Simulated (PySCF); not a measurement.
Input file:

```
{"job": {"kind": "nmr", "xc": "PBE0", "basis": "pcSseg-1"}, "charge": 0, "multiplicity": 1}
B     -0.757395     2.034418    -0.228165
Si    -0.233336     0.201731     0.152590
C     -1.167993    -1.095809    -0.931112
N     -0.425579    -0.159461     1.849333
Si     2.039557    -0.219006    -0.221217
H     -0.951664     2.824438     0.612768
H     -0.816797     2.421522    -1.331812
H     -2.244629    -1.052210    -0.780354
H     -0.849333    -2.109600    -0.701956
H     -0.982073    -0.929196    -1.988211
H     -0.146614    -1.061647     2.201468
H     -1.261462     0.136628     2.327698
H      2.947000     0.644923     0.540977
H      2.410287    -0.033615    -1.629733
H      2.435617    -1.595125     0.105815
```

Run with:

```sh
OMP_NUM_THREADS=1 python probes_run.py task.json out
```

Geometry: GFN2-xTB.

All numbers below come from PBE0/pcSseg-1, SCF density, gas phase, non-relativistic in PySCF.

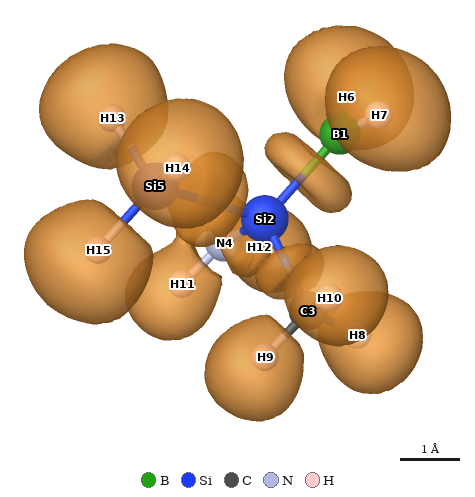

CH10BNSi2. Isosurface of the ELF at 0.8 (orange), seen at an oblique angle. Core shells and regions of very low density are left out.

Q: Where are the electrons localised?

A: The ELF exceeds this value in one region between bonded B–Si atoms (shared pairs), one region between bonded C–Si atoms (shared pairs), one region between bonded Si–Si atoms (shared pairs), eight regions around hydrogen nuclei and one joined region spread over several atoms (H, N), in which their bonds and any lone pairs are merged.

Values along some short contacts:
Si–N (1.75 Å): the ELF peaks at about 0.90 between the atoms; a polar covalent bond. C–Si (1.93 Å): the ELF peaks at about 0.95 between the atoms; a shared electron pair.

Run time: the PBE0/pcSseg-1 NMR shielding run behind this (15 atoms in its input) took 44 s on one thread of Arm Neoverse N1, with a peak memory of 0.72 GiB. The host was shared, so the time is rough.
